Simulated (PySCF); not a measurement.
## Electronic structure of C$_{5}$H$_{6}$Cl$_{2}$O$_{2}$ (glutaryl dichloride) in real space

```json
{"atom": "O", "x (Å)": "3.0156", "y (Å)": "-0.1695", "z (Å)": "0.6765"}
{"atom": "C", "x (Å)": "2.3564", "y (Å)": "0.3787", "z (Å)": "-0.1388"}
{"atom": "Cl", "x (Å)": "3.1278", "y (Å)": "1.4377", "z (Å)": "-1.3351"}
{"atom": "C", "x (Å)": "0.8787", "y (Å)": "0.3188", "z (Å)": "-0.3375"}
{"atom": "C", "x (Å)": "0.2193", "y (Å)": "-0.6188", "z (Å)": "0.6744"}
{"atom": "C", "x (Å)": "-1.2874", "y (Å)": "-0.7396", "z (Å)": "0.4479"}
{"atom": "C", "x (Å)": "-2.0126", "y (Å)": "0.5386", "z (Å)": "0.7186"}
{"atom": "O", "x (Å)": "-1.5731", "y (Å)": "1.5833", "z (Å)": "1.0595"}
{"atom": "Cl", "x (Å)": "-3.7586", "y (Å)": "0.3548", "z (Å)": "0.4663"}
{"atom": "H", "x (Å)": "0.4820", "y (Å)": "1.3312", "z (Å)": "-0.2323"}
{"atom": "H", "x (Å)": "0.6805", "y (Å)": "-0.0037", "z (Å)": "-1.3624"}
{"atom": "H", "x (Å)": "0.4098", "y (Å)": "-0.2439", "z (Å)": "1.6804"}
{"atom": "H", "x (Å)": "0.6711", "y (Å)": "-1.6084", "z (Å)": "0.5965"}
{"atom": "H", "x (Å)": "-1.5059", "y (Å)": "-1.0456", "z (Å)": "-0.5780"}
{"atom": "H", "x (Å)": "-1.7080", "y (Å)": "-1.5057", "z (Å)": "1.1027"}
```

Geometry: GFN2-xTB.

Method: PBE0/def2-SVPD, SCF density, gas phase in PySCF 2.14.0.

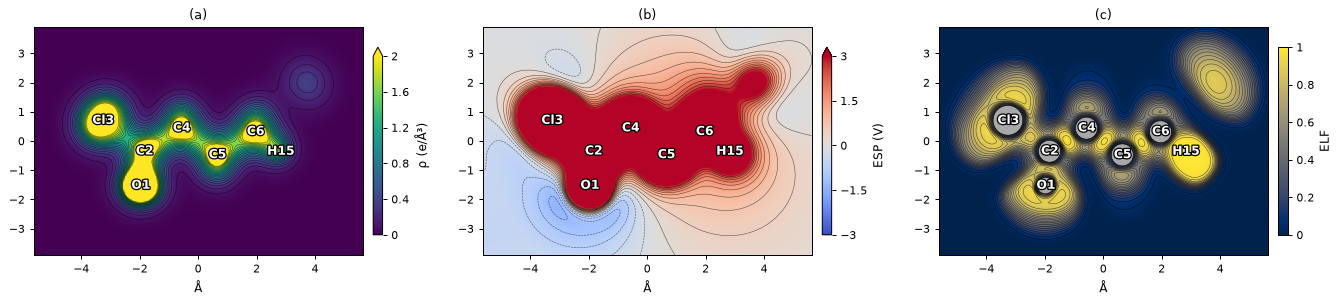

Figure 1. (a) total electron density; (b) molecular electrostatic potential; (c) electron localisation function on the plane of atoms C2, C4 and C5. Grey discs cover the atomic cores in the ELF map.

Describe what can be read from this map.

Atoms in the plane: O, C, Cl and H.
C–O (1.18 Å): ρ is about 3.5 e/Å³ halfway; the ELF peaks at about 0.85 between the atoms (a multiple bond).
C–C (1.49 Å): ρ at the midpoint is about 1.8 e/Å³; the ELF peaks at about 0.95 between the atoms (localised, covalent bonding).
C–Cl (1.77 Å): ρ is about 1.3 e/Å³ halfway; the ELF peaks at about 0.85 between the atoms; a shared electron pair.
C–H (1.09 Å): the density is about 1.9 e/Å³ at the midpoint; the ELF climbs to about 1 towards the hydrogen, as it does in any bond to H; an ordinary covalent bond to hydrogen.
The ELF also peaks beside O1, Cl3 and Cl9, away from the bonds: lone-pair regions.
In this plane, outside the dense part of the molecule, the potential is most negative (−1.4 V) near O1.

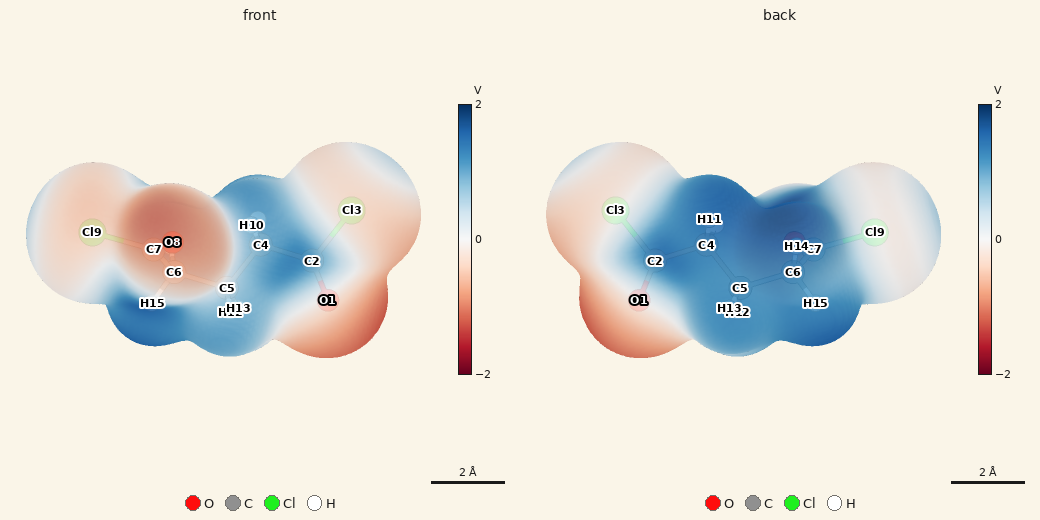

Figure 2. The molecular electrostatic potential painted on the density surface at 0.002 e/bohr³, seen from the front and from behind; the colour scale runs from red (negative) to blue (positive).

Describe the electrostatic potential map.

The most negative region (about −1.2 V, or −28 kcal/mol for a unit charge) lies over O1, the most positive (about +1.7 V, or +39 kcal/mol for a unit charge) over C7 and H14. Cl3 shows a σ-hole: about +0.4 V, or +9 kcal/mol for a unit charge at the tip opposite its bond, against about −0.3 V, or −7 kcal/mol for a unit charge on its flanks. Cl9 shows a σ-hole: about +0.6 V, or +14 kcal/mol for a unit charge at the tip opposite its bond, against about −0.1 V on its flanks. O1 is a likely acceptor of a hydrogen bond.

How polar is the molecule by this calculation?

Its dipole moment is 3.09 D.

Run time: the TDDFT PBE0/def2-SVPD run behind this (15 atoms in its input) took 64 s on one thread of Arm Neoverse V1, with a peak memory of 1 GiB. The host was shared, so the time is rough.
